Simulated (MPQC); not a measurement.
# C2H3B (BH2(CCH)) at 6 levels

Aim: a comparison of 6 runs (HF/STO-3G, HF/cc-pVDZ, HF/def2-SVP, B3LYP/6-31G*, PBE0/def2-SVP, MP2/def2-SVP) of C2H3B (BH2(CCH)). 

Program for the calculation: MPQC 2.3.1.

1 further run of the same task is left out (set aside as unsound or not needed).

## (1) Starting point

C2H3B has 6 atoms, charge 0, and is taken as a singlet. SMILES: `[H]B([H])C#C`. The coordinates come from a GFN2-xTB relaxation.

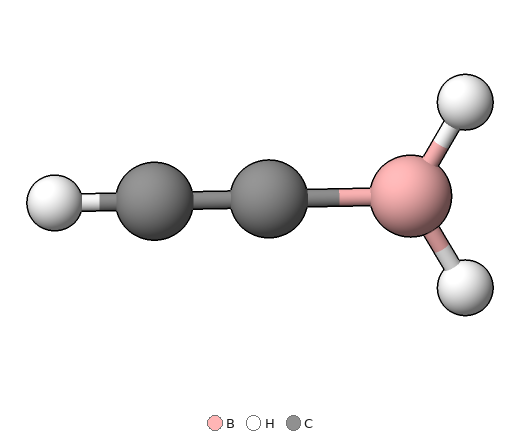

The structure, seen from a chosen angle (boron pink, hydrogen white, carbon grey).

## (2) Energy and gradient at HF/STO-3G (run 1)

run.in

```
% emacs should use -*- KeyVal -*- mode
molecule<Molecule>: (
   symmetry = c1
   unit = angstrom
   { atoms geometry } = {
      B  [ 0.568000     0.981560     0.005360 ]
      H  [ 1.733690     0.971960     0.100340 ]
      H  [ -0.021130     1.988210    -0.085920 ]
      C  [ -0.181700    -0.313780    -0.000530 ]
      C  [ -0.784880    -1.359230    -0.006870 ]
      H  [ -1.313990    -2.268710    -0.012390 ]
   }
)
basis<GaussianBasisSet>: (
   name = "STO-3G"
   molecule = $:molecule
   basisdir = "."
   puream = yes
)
mpqc: (
   checkpoint = no
   savestate = no
   restart = no
   do_energy = yes
   do_gradient = yes
   optimize = no
   mole<CLHF>: (
      molecule = $:molecule
      basis = $:basis
      total_charge = 0
      memory = 1000000000
      print_evals = yes
      print_npa = yes
      maxiter = 120
      value_accuracy = 1e-08
      guess_wavefunction<ExtendedHuckelWfn>: (
         molecule = $:molecule
         total_charge = 0
         multiplicity = 1
         basis<GaussianBasisSet>: (
            name = "STO-3G"
            molecule = $:molecule
         )
      )
   )
)
```

The basis set STO-3G is read from a file made from the Basis Set Exchange's data (not shown).

Run with:

```
$ mpqc run.in > run.out
```

The program printed:

```text
MPQC: Massively Parallel Quantum Chemistry
[...]
  CLSCF::init: total charge = 0
[...]
  nbasis = 18
[...]
  iter     1 energy =  -84.4107844098 delta = 3.60419e-01
[...]
  LUMO is    11   A =   0.192788
  total scf energy = -100.8206953856
[...]
Value of the MolecularEnergy: -100.8206953856
  Gradient of the MolecularEnergy:
      1   -0.0050675799
      2   -0.0092294460
      3    0.0000116999
      4    0.0051656216
      5   -0.0024450204
      6    0.0005021459
      7   -0.0048227942
      8    0.0034474129
      9   -0.0005627296
     10    0.0403997117
     11    0.0703501468
     12    0.0004599700
[...]
      symmetry = c1
[...]
```

It took 0.16 s on 1 thread of Arm Neoverse V2, shared host.

## (3) Energy and gradient at HF/cc-pVDZ (run 2)

input.in

```
% emacs should use -*- KeyVal -*- mode
molecule<Molecule>: (
    symmetry = c1
    unit = angstrom
    { atoms geometry } = {
        B  [ 0.568000     0.981560     0.005360 ]
        H  [ 1.733690     0.971960     0.100340 ]
        H  [ -0.021130     1.988210    -0.085920 ]
        C  [ -0.181700    -0.313780    -0.000530 ]
        C  [ -0.784880    -1.359230    -0.006870 ]
        H  [ -1.313990    -2.268710    -0.012390 ]
    }
)
basis<GaussianBasisSet>: (
    name = "cc-pVDZ"
    molecule = $:molecule
    basisdir = "."
    puream = yes
)
mpqc: (
    checkpoint = no
    savestate = no
    restart = no
    do_energy = yes
    do_gradient = yes
    optimize = no
    mole<CLHF>: (
        molecule = $:molecule
        basis = $:basis
        total_charge = 0
        memory = 1000000000
        print_evals = yes
        print_npa = yes
        maxiter = 120
        value_accuracy = 1e-08
        guess_wavefunction<CLHF>: (
            molecule = $:molecule
            total_charge = 0
            memory = 1000000000
            value_accuracy = 1e-3
            basis<GaussianBasisSet>: (
                name = "STO-3G"
                molecule = $:molecule
            )
        )
    )
)
```

The basis set cc-pVDZ is read from a file made from the Basis Set Exchange's data (not shown).

Run with:

```
$ mpqc input.in > input.out
```

The program printed:

```text
MPQC: Massively Parallel Quantum Chemistry
[...]
      CLSCF::init: total charge = 0
[...]
      nbasis = 18
[...]
      iter     1 energy = -100.6281115385 delta = 3.59656e-01
[...]
  LUMO is    11   A =   0.054326
  total scf energy = -102.0949028697
[...]
Value of the MolecularEnergy: -102.0949028697
  Gradient of the MolecularEnergy:
      1   -0.0023755509
      2   -0.0044784352
      3    0.0000249195
      4   -0.0141468881
      5   -0.0007988666
      6   -0.0011352184
      7    0.0062509589
      8   -0.0125213071
      9    0.0010259343
     10    0.0152463599
     11    0.0266436471
     12    0.0001631321
[...]
      symmetry = c1
[...]
```

Run time: 5.4 s. Hardware: 1 thread of Arm Neoverse V2, shared host; peak memory 0.19 GiB.

Runs 3 to 5 aren't shown in full; the table further down has their settings and results.

## (4) Energy and gradient at MP2/def2-SVP (run 6)

job.in

```
% C2H3B
molecule<Molecule>: (
  symmetry = c1
  unit = angstrom
  { atoms geometry } = {
    B  [ 0.568000       0.981560       0.005360 ]
    H  [ 1.733690       0.971960       0.100340 ]
    H  [ -0.021130       1.988210      -0.085920 ]
    C  [ -0.181700      -0.313780      -0.000530 ]
    C  [ -0.784880      -1.359230      -0.006870 ]
    H  [ -1.313990      -2.268710      -0.012390 ]
  }
)
basis<GaussianBasisSet>: (
  name = "def2-SVP"
  molecule = $:molecule
  basisdir = "."
  puream = yes
)
mpqc: (
  checkpoint = no
  savestate = no
  restart = no
  do_energy = yes
  do_gradient = yes
  optimize = no
  mole<MBPT2>: (
    molecule = $:molecule
    basis = $:basis
    memory = 1000000000
    method = mp
    nfzc = 3
    reference<CLHF>: (
      molecule = $:molecule
      basis = $:basis
      total_charge = 0
      memory = 1000000000
      print_evals = yes
      maxiter = 120
      value_accuracy = 1e-08
      guess_wavefunction<CLHF>: (
        molecule = $:molecule
        total_charge = 0
        memory = 1000000000
        value_accuracy = 1e-3
        basis<GaussianBasisSet>: (
          name = "STO-3G"
          molecule = $:molecule
        )
      )
    )
  )
)
```

The basis set def2-SVP is read from a file made from the Basis Set Exchange's data (not shown).

Run with:

```
$ mpqc job.in > job.out
```

The program printed:

```text
MPQC: Massively Parallel Quantum Chemistry
[...]
      CLSCF::init: total charge = 0
[...]
      nbasis = 18
[...]
      iter     1 energy = -100.6281115385 delta = 3.59656e-01
[...]
  LUMO is    11   A =   0.052596
  total scf energy = -102.0106578457
[...]
  MP2 correlation energy [au]:         -0.328649762625
  MP2 energy [au]:                   -102.339307608373
[...]
Value of the MolecularEnergy: -102.3393076084
  Gradient of the MolecularEnergy:
      1    0.0012967265
      2    0.0018684427
      3    0.0000442009
      4   -0.0171282432
      5   -0.0014076529
      6   -0.0013489607
      7    0.0072077204
      8   -0.0154055485
      9    0.0012299652
     10   -0.0184406935
     11   -0.0317552618
     12   -0.0001820399
[...]
        symmetry = c1
[...]
```

Wall time 7.8 s (1 thread of Arm Neoverse V2, shared host); peak memory 0.29 GiB.

## (5) The series

```tsv
run	level	starting guess	integration grid	energy (Eh)	HOMO energy (eV)	LUMO energy (eV)	HOMO–LUMO gap (eV)	wall time
1	HF/STO-3G	huckel STO-3G	–	-100.820695	-9.11	5.25	14.36	0.16 s
2	HF/cc-pVDZ	STO-3G	–	-102.094903	-10.74	1.48	12.22	5.4 s
3	HF/def2-SVP	STO-3G	–	-102.010658	-10.84	1.43	12.27	3.3 s
4	B3LYP/6-31G* (spherical functions)	STO-3G	xfine	-102.780274	-7.54	-2.19	5.36	14 s
5	PBE0/def2-SVP	MINI (Huzinaga)	xfine	-102.556458	-8.05	-2.31	5.74	21 s
6	MP2/def2-SVP	STO-3G	–	-102.339308	-10.84	1.43	12.27	7.8 s
```

## (6) What came out

| quantity | value |
| --- | --- |
| run 6: total energy | -102.33931 Eh |
| run 6: HOMO energy (Hartree–Fock orbitals) | -10.84 eV |
| run 6: LUMO energy (Hartree–Fock orbitals) | 1.43 eV |
| run 6: HOMO–LUMO gap (Hartree–Fock orbitals) | 12.27 eV |
| run 6: correlation energy (3 core orbitals frozen) | -328.6 mEh |
| run 6: largest force on an atom | 1.888 eV/Å |

What this shows: Over runs 1, 2, 3, 4, 5 the HOMO–LUMO gap runs from 5.36 eV (B3LYP/6-31G*) to 14.36 eV (HF/STO-3G). The two ends differ in method and basis. Totals of different functionals can't be ranked against each other. In run 1 the basis is minimal, so the values are rough. All runs together took 52 s, the longest 21 s.
